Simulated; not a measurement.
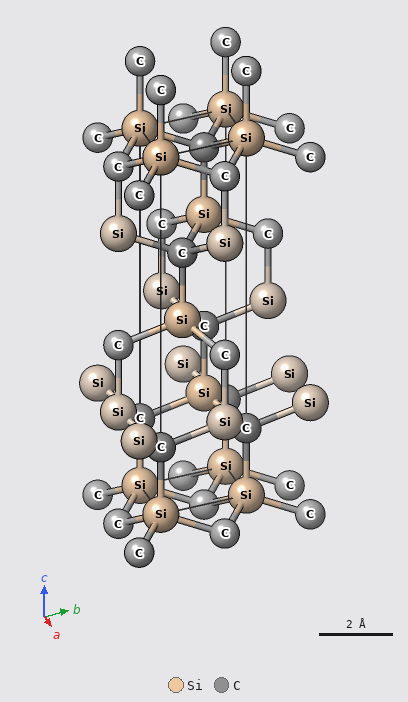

The starting structure (ball-and-stick view of the cell of the calculation, seen slightly off an axis; neighbours outside the cell are drawn fainter). Near neighbours in the crystal (not all of them lie inside the picture): Si has 4 C at 1.89 to 1.90 Å; C has 4 Si at 1.89 to 1.90 Å.

## Geometry relaxation, with input and output: SiC (part 1 of 2)

SiC (8 atoms in the cell), computed with DFT, PBE, plane waves, PAW, no spin polarisation.

The structure was built on a prototype by a generator; it need not be a known phase.

### The program's output
```
Engine: dft, aarch64-unknown-linux-gnu
Pseudopotentials: kind: paw
Pseudopotential: Si, paw, valence charge 4, recommended cutoff 420 eV (normal), Si.paw
Pseudopotential: C, paw, valence charge 4, recommended cutoff 420 eV (normal), C.paw
Functional definition: PBE
  parameter kappa = 0.804
  parameter beta = 0.06672455060314922
  exchange = pbe_x(kappa = kappa, mu = beta*pi^2/3)
  correlation = pbe_c(beta = beta)
Crystal: 8 atoms, lattice volume = 84.023 Å³
Basis set: ecut = 420 eV, 1629 PW (Γ), exchange–correlation on 96×96×288 points (64 copies of the dense FFT grid, shifted against one another)
Bands: 24, of which v1, the nominal top of the filled ones, is band 16 counted from 1 (15 counted from 0)
Symmetry: 12 space group operations
Space group: P63mc (ITA 186), of the structure as read, at distance tolerance 4.4e-5 Å
k-points: 38 of 432 (time reversal used)
Non-local potential: Si, projectors of the file, l = 0: 2, l = 1: 2, l = 2: 2
Non-local potential: C, projectors of the file, l = 0: 2, l = 1: 2, l = 2: 1
PAW form: soft (Blöchl's): semilocal exchange-correlation on the pseudo side does not see the compensation charge
PAW one-centre angular grid: Si, 110 points (default); XC on 64 Gauss nodes
PAW one-centre angular grid: C, 110 points (default); XC on 64 Gauss nodes
Initial density: superposition of atomic densities (neutral atoms: chi_scale 0, normalization atom), corrected by the library's trained network
Initial wavefunctions: pseudopotential atomic-orbital guess
Functional: x = pbe(κ = 0.804, μ = 0.2195149727645171), c = pbe(β = 0.06672455060314922)
SCF iter   1: F=—  HF=-3548.645256 eV  |F-HF|=—  |Δ(HF+E_count)|=         —  Δρ=2.81e-3  dr2=7.22e-3  ethr=1.77e-3  ⟨swp⟩=6.4  Hψ=5113  notcnv=0
preconditioner: auto → none  [insulator: Δε(μ)=2.171 eV  Ē_g=11.826 eV  σ=0.020 eV  W_gap=1.00  n_scr=6 (ndim 8)  ℏωp=22.9 eV  f_vac=0.000  D(μ)=0.00/eV (n_scr^D=0)  ε∞_Penn≈4.8]
SCF iter   2: F=—  HF=-3548.644834 eV  |F-HF|=—  |Δ(HF+E_count)|=   4.22e-4  Δρ=7.46e-4  dr2=2.41e-4  ethr=2.26e-5  ⟨swp⟩=2.3  Hψ=1939  notcnv=0  defer=101
SCF iter   3: F=—  HF=-3548.645053 eV  |F-HF|=—  |Δ(HF+E_count)|=   2.18e-4  Δρ=3.03e-4  dr2=3.50e-5  ethr=7.54e-7  ⟨swp⟩=2.4  Hψ=1447  notcnv=0  defer=101
SCF iter   4: F=—  HF=-3548.645109 eV  |F-HF|=—  |Δ(HF+E_count)|=   5.63e-5  Δρ=5.66e-5  dr2=5.81e-6  ethr=1.09e-7  ⟨swp⟩=2.0  Hψ=1381  notcnv=0  defer=101
SCF iter   5: F=—  HF=-3548.645109 eV  |F-HF|=—  |Δ(HF+E_count)|=   1.22e-7  Δρ=1.70e-5  dr2=1.84e-7  ethr=1.81e-8  ⟨swp⟩=2.0  Hψ=1214  notcnv=0  defer=101
SCF iter   6: F=-3548.645109 eV  HF=-3548.645109 eV  |F-HF|=1.28e-8  |Δ(HF+E_count)|=   2.55e-7  Δρ=4.00e-6  dr2=8.35e-9  ethr=3.13e-10  ⟨swp⟩=9.0  Hψ=4215  notcnv=0
SCF 1 converged in 6 iterations: F = -3548.645109 eV  dr2 = 8.35e-9
  greatest PAW one-centre occupation: 0.644 electrons in one spin orbital (limit 2), on the C atom at site 5 (counted from 0), in its partial waves of l = 0
relax step   1: F+E_penalty+E_count = -3548.64510903 eV  Δ(F+E_penalty+E_count) = +0.000e0 eV  max|allowed force component| = 1.149e-1 eV/Å  Δτ_max = 0.0000 Å  P = -0.099 GPa  Ω = 84.023 Å³  (6 SCF iters, dr2 threshold 1.00e-7 eV, accepted)
Crystal: 8 atoms, lattice volume = 84.003 Å³
Initial density: handed on by an earlier stage of this run
Initial wavefunctions: those handed on with the density
iter 1 solved again at ethr=1.02e-6 eV; its pass at ethr=3.10e-3 eV (dr2=3.26e-4 eV) is discarded
SCF iter   1: F=—  HF=-3548.646252 eV  |F-HF|=—  |Δ(HF+E_count)|=         —  Δρ=6.21e-4  dr2=3.81e-4  ethr=1.02e-6  ⟨swp⟩=2.9  Hψ=5250  notcnv=0
preconditioner: auto → none  [insulator: Δε(μ)=2.232 eV  Ē_g=11.840 eV  σ=0.020 eV  W_gap=1.00  n_scr=6 (ndim 8)  ℏωp=22.9 eV  f_vac=0.000  D(μ)=0.00/eV (n_scr^D=0)  ε∞_Penn≈4.7]
SCF iter   2: F=—  HF=-3548.646153 eV  |F-HF|=—  |Δ(HF+E_count)|=   9.90e-5  Δρ=2.41e-4  dr2=5.24e-5  ethr=1.02e-6  ⟨swp⟩=2.0  Hψ=1309  notcnv=0
SCF iter   3: F=—  HF=-3548.646143 eV  |F-HF|=—  |Δ(HF+E_count)|=   1.00e-5  Δρ=1.19e-4  dr2=6.49e-6  ethr=1.64e-7  ⟨swp⟩=2.0  Hψ=1259  notcnv=0
SCF iter   4: F=—  HF=-3548.646143 eV  |F-HF|=—  |Δ(HF+E_count)|=   2.05e-8  Δρ=4.71e-5  dr2=9.10e-7  ethr=2.03e-8  ⟨swp⟩=2.0  Hψ=1456  notcnv=0
iter 5 did not close the SCF: its close was put off for the readings that it lacked (scf_convergence_deferred on its scf_iter line)
SCF iter   5: F=-3548.646143 eV  HF=-3548.646143 eV  |F-HF|=2.05e-10  |Δ(HF+E_count)|=   8.72e-8  Δρ=9.77e-6  dr2=3.75e-8  ethr=2.84e-9  ⟨swp⟩=2.1  Hψ=1523  notcnv=0
SCF iter   6: F=-3548.646143 eV  HF=-3548.646143 eV  |F-HF|=1.51e-10  |Δ(HF+E_count)|=   7.91e-9  Δρ=9.54e-7  dr2=3.79e-10  ethr=1.17e-10  ⟨swp⟩=1.3  Hψ=2719  notcnv=0
SCF 2 converged in 6 iterations: F = -3548.646143 eV  dr2 = 3.79e-10
relax step   2: F+E_penalty+E_count = -3548.64614332 eV  Δ(F+E_penalty+E_count) = -1.034e-3 eV  max|allowed force component| = 5.060e-2 eV/Å  Δτ_max = 0.0039 Å  P = -0.053 GPa  Ω = 84.003 Å³  energy of the carried Pulay correction = +3.635e-5 eV  (6 SCF iters, dr2 threshold 8.00e-7 eV, accepted)
Crystal: 8 atoms, lattice volume = 83.991 Å³
iter 1 solved again at ethr=1.24e-7 eV; its pass at ethr=3.10e-3 eV (dr2=3.98e-5 eV) is discarded
SCF iter   1: F=—  HF=-3548.646390 eV  |F-HF|=—  |Δ(HF+E_count)|=         —  Δρ=2.05e-4  dr2=4.62e-5  ethr=1.24e-7  ⟨swp⟩=2.2  Hψ=4902  notcnv=0
preconditioner: auto → none  [insulator: Δε(μ)=2.226 eV  Ē_g=11.840 eV  σ=0.020 eV  W_gap=1.00  n_scr=6 (ndim 8)  ℏωp=22.9 eV  f_vac=0.000  D(μ)=0.00/eV (n_scr^D=0)  ε∞_Penn≈4.7]
SCF iter   2: F=—  HF=-3548.646378 eV  |F-HF|=—  |Δ(HF+E_count)|=   1.19e-5  Δρ=7.38e-5  dr2=6.24e-6  ethr=1.24e-7  ⟨swp⟩=2.0  Hψ=1305  notcnv=0
SCF iter   3: F=—  HF=-3548.646377 eV  |F-HF|=—  |Δ(HF+E_count)|=   1.36e-6  Δρ=3.92e-5  dr2=6.96e-7  ethr=1.95e-8  ⟨swp⟩=2.0  Hψ=1251  notcnv=0
iter 4 did not close the SCF: its close was put off for the readings that it lacked (scf_convergence_deferred on its scf_iter line)
SCF iter   4: F=-3548.646377 eV  HF=-3548.646377 eV  |F-HF|=6.01e-9  |Δ(HF+E_count)|=   3.54e-8  Δρ=1.38e-5  dr2=7.69e-8  ethr=2.18e-9  ⟨swp⟩=2.1  Hψ=1515  notcnv=0
iter 5 did not close the SCF: its close was put off for the readings that it lacked (scf_convergence_deferred on its scf_iter line)
SCF iter   5: F=-3548.646377 eV  HF=-3548.646377 eV  |F-HF|=1.91e-11  |Δ(HF+E_count)|=   6.39e-9  Δρ=2.56e-6  dr2=2.66e-9  ethr=2.40e-10  ⟨swp⟩=2.0  Hψ=1520  notcnv=0
SCF iter   6: F=-3548.646377 eV  HF=-3548.646377 eV  |F-HF|=9.09e-12  |Δ(HF+E_count)|=  4.78e-10  Δρ=2.19e-7  dr2=2.19e-11  ethr=8.30e-12  ⟨swp⟩=1.1  Hψ=2614  notcnv=0
SCF 3 converged in 6 iterations: F = -3548.646377 eV  dr2 = 2.19e-11
relax step   3: F+E_penalty+E_count = -3548.64637707 eV  Δ(F+E_penalty+E_count) = -2.337e-4 eV  max|allowed force component| = 1.924e-2 eV/Å  Δτ_max = 0.0012 Å  P = -0.020 GPa  Ω = 83.991 Å³  energy of the carried Pulay correction = +5.785e-5 eV  (6 SCF iters, dr2 threshold 1.78e-7 eV, accepted)
Crystal: 8 atoms, lattice volume = 83.983 Å³
iter 1 solved again at ethr=5.08e-8 eV; its pass at ethr=3.10e-3 eV (dr2=1.63e-5 eV) is discarded
SCF iter   1: F=—  HF=-3548.646416 eV  |F-HF|=—  |Δ(HF+E_count)|=         —  Δρ=1.11e-4  dr2=1.79e-5  ethr=5.08e-8  ⟨swp⟩=1.1  Hψ=4283  notcnv=0
preconditioner: auto → none  [insulator: Δε(μ)=2.225 eV  Ē_g=11.841 eV  σ=0.020 eV  W_gap=1.00  n_scr=6 (ndim 8)  ℏωp=22.9 eV  f_vac=0.000  D(μ)=0.00/eV (n_scr^D=0)  ε∞_Penn≈4.7]
SCF iter   2: F=—  HF=-3548.646411 eV  |F-HF|=—  |Δ(HF+E_count)|=   4.66e-6  Δρ=3.40e-5  dr2=2.21e-6  ethr=5.08e-8  ⟨swp⟩=2.0  Hψ=1306  notcnv=0
SCF iter   3: F=—  HF=-3548.646411 eV  |F-HF|=—  |Δ(HF+E_count)|=   5.52e-7  Δρ=1.96e-5  dr2=1.76e-7  ethr=6.91e-9  ⟨swp⟩=2.0  Hψ=1249  notcnv=0
iter 4 did not close the SCF: its close was put off for the readings that it lacked (scf_convergence_deferred on its scf_iter line)
SCF iter   4: F=-3548.646411 eV  HF=-3548.646411 eV  |F-HF|=1.35e-9  |Δ(HF+E_count)|=   2.19e-8  Δρ=3.50e-6  dr2=3.96e-9  ethr=5.50e-10  ⟨swp⟩=2.4  Hψ=1526  notcnv=0
iter 5 did not close the SCF: its close was put off for the readings that it lacked (scf_convergence_deferred on its scf_iter line)
SCF iter   5: F=-3548.646411 eV  HF=-3548.646411 eV  |F-HF|=4.73e-11  |Δ(HF+E_count)|=   1.50e-9  Δρ=6.00e-7  dr2=1.21e-10  ethr=1.24e-11  ⟨swp⟩=2.1  Hψ=1524  notcnv=0
SCF iter   6: F=-3548.646411 eV  HF=-3548.646411 eV  |F-HF|=4.55e-13  |Δ(HF+E_count)|=  6.46e-11  Δρ=4.08e-8  dr2=1.11e-12  ethr=1.00e-12  ⟨swp⟩=1.2  Hψ=2010  notcnv=0
SCF 4 converged in 6 iterations: F = -3548.646411 eV  dr2 = 1.11e-12
relax step   4: F+E_penalty+E_count = -3548.64641090 eV  Δ(F+E_penalty+E_count) = -3.383e-5 eV  max|allowed force component| = 2.797e-3 eV/Å  Δτ_max = 0.0006 Å  P = -0.001 GPa  Ω = 83.983 Å³  energy of the carried Pulay correction = +7.109e-5 eV  (6 SCF iters, dr2 threshold 2.31e-8 eV, accepted)
Initial wavefunctions: pseudopotential atomic-orbital guess (no wavefunctions were taken with the density)
iter 1 solved again at ethr=8.30e-8 eV; its pass at ethr=3.10e-3 eV (dr2=2.65e-5 eV) is discarded
SCF iter   1: F=—  HF=-3548.646358 eV  |F-HF|=—  |Δ(HF+E_count)|=         —  Δρ=8.05e-6  dr2=5.56e-9  ethr=8.30e-8  ⟨swp⟩=3.0  Hψ=7743  notcnv=0
eigensolver tolerance schedule: the retry pair's looser diagonalisation over-reported the residual by 4777.54 of it (diagonalisation noise at 0.15 of the residual, at the tolerance the schedule requests for it); recorded, not acted on — ethr = c·dr2/N_el stays at c = 1.0e-1
preconditioner: auto → none  [insulator: Δε(μ)=2.224 eV  Ē_g=11.840 eV  σ=0.020 eV  W_gap=1.00  n_scr=6 (ndim 8)  ℏωp=22.9 eV  f_vac=0.000  D(μ)=0.00/eV (n_scr^D=0)  ε∞_Penn≈4.7]
SCF iter   2: F=—  HF=-3548.646357 eV  |F-HF|=—  |Δ(HF+E_count)|=   1.35e-6  Δρ=4.07e-6  dr2=1.39e-9  ethr=1.74e-11  ⟨swp⟩=2.8  Hψ=1719  notcnv=0
SCF iter   3: F=—  HF=-3548.646357 eV  |F-HF|=—  |Δ(HF+E_count)|=   9.66e-9  Δρ=3.36e-7  dr2=8.28e-11  ethr=4.34e-12  ⟨swp⟩=2.0  Hψ=1520  notcnv=0
iter 4 did not close the SCF: its close was put off for the readings that it lacked (scf_convergence_deferred on its scf_iter line)
SCF iter   4: F=-3548.646357 eV  HF=-3548.646357 eV  |F-HF|=2.73e-12  |Δ(HF+E_count)|=  1.00e-11  Δρ=9.82e-8  dr2=5.26e-12  ethr=1.00e-12  ⟨swp⟩=1.8  Hψ=1206  notcnv=0
iter 5 did not close the SCF: its close was put off for the readings that it lacked (scf_convergence_deferred on its scf_iter line)
SCF iter   5: F=-3548.646357 eV  HF=-3548.646357 eV  |F-HF|=9.09e-13  |Δ(HF+E_count)|=  9.09e-13  Δρ=5.47e-8  dr2=1.03e-12  ethr=1.00e-12  ⟨swp⟩=1.0  Hψ=912  notcnv=0
iter 6 did not close the SCF: its close was put off for the readings that it lacked (scf_convergence_deferred on its scf_iter line)
SCF iter   6: F=-3548.646357 eV  HF=-3548.646357 eV  |F-HF|=9.09e-13  |Δ(HF+E_count)|=    0.00e0  Δρ=9.92e-9  dr2=7.31e-14  ethr=1.00e-12  ⟨swp⟩=1.0  Hψ=912  notcnv=0
iter 7 did not close the SCF: its close was put off for the readings that it lacked (scf_convergence_deferred on its scf_iter line)
SCF iter   7: F=-3548.646357 eV  HF=-3548.646357 eV  |F-HF|=0.00e0  |Δ(HF+E_count)|=  9.09e-13  Δρ=1.67e-9  dr2=1.11e-15  ethr=1.00e-12  ⟨swp⟩=1.0  Hψ=912  notcnv=0
SCF iter   8: F=-3548.646357 eV  HF=-3548.646357 eV  |F-HF|=1.82e-12  |Δ(HF+E_count)|=    0.00e0  Δρ=4.91e-10  dr2=2.13e-16  ethr=1.00e-12  ⟨swp⟩=1.1  Hψ=1980  notcnv=0
SCF 5 converged in 8 iterations: F = -3548.646357 eV  dr2 = 2.13e-16
relax step   5: F+E_penalty+E_count = -3548.64635682 eV  Δ(F+E_penalty+E_count) = +5.409e-5 eV  max|allowed force component| = 2.841e-3 eV/Å  Δτ_max = 0.0000 Å  P = -0.002 GPa  Ω = 83.983 Å³  stress off target by 2.90e-2 GPa  SCF on the basis re-selected at this cell (its energy is not comparable with the rows above)  (8 SCF iters)
```

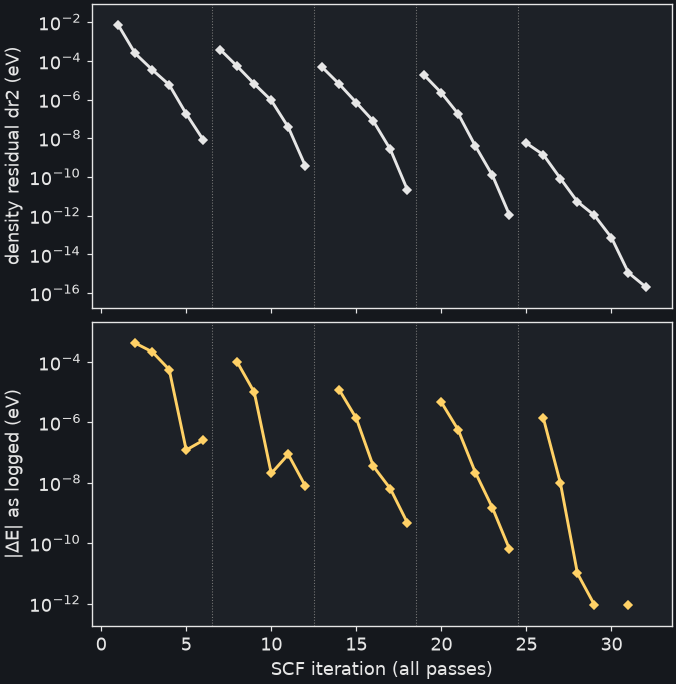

Convergence of the self-consistent field: density residual dr2 and size of the energy change against the SCF iteration. The dotted lines part the SCF passes of the relaxation: geometry steps, rejected trials and re-solves on a re-selected basis. The 5 passes take 6 to 8 iterations each, 32 in all.

Cost: the run behind this (8 atoms in its input) took 35 s on one thread of Arm Neoverse V2, with a peak memory of 0.43 GiB. Command: `dft run input.yaml --threads 1 --pin off --max-ram 2560MiB --backend cpu --events-out ev --progress --plain --runs-dir out`. The host was shared with other jobs. The program was a development build.
